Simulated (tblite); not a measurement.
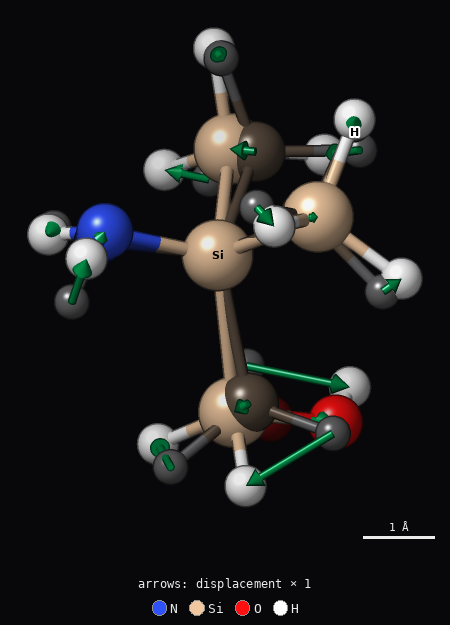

A relaxation of Si₄NH₁₁O. The starting structure is drawn faded, the final one solid; green arrows show the displacements, at their true length. The two geometries are superimposed by the best rigid fit.

The picture is a ball-and-stick view, seen from a free direction.

All numbers below come from GFN2-xTB geometry optimisation, gas phase in tblite. 

Q: Describe the change and its energy.

A: The energy falls by 78.0 kJ/mol in 172 geometry steps. An H atom moves most after the best rigid fit: 1.56 Å. By element the largest moves are H 1.56 Å, O 1.17 Å, Si 0.40 Å, N 0.22 Å. Some distances before and after: Si–Si 2.215 → 2.341 Å, Si–Si 2.238 → 2.341 Å, O–Si 1.710 → 1.634 Å, N–Si 1.789 → 1.746 Å. Among the angles between lasting bonds that change: Si–Si–H 107.2° → 117.9°, Si–Si–H 106.5° → 116.5°, O–Si–H 109.1° → 99.7°. Among other motions, groups turn about Si–Si by about 60°, O–Si by about 45°, N–Si by about 30°. The run took 1.1 s on 1 thread of AMD EPYC 9R45 96-Core Processor, with other jobs on the host.
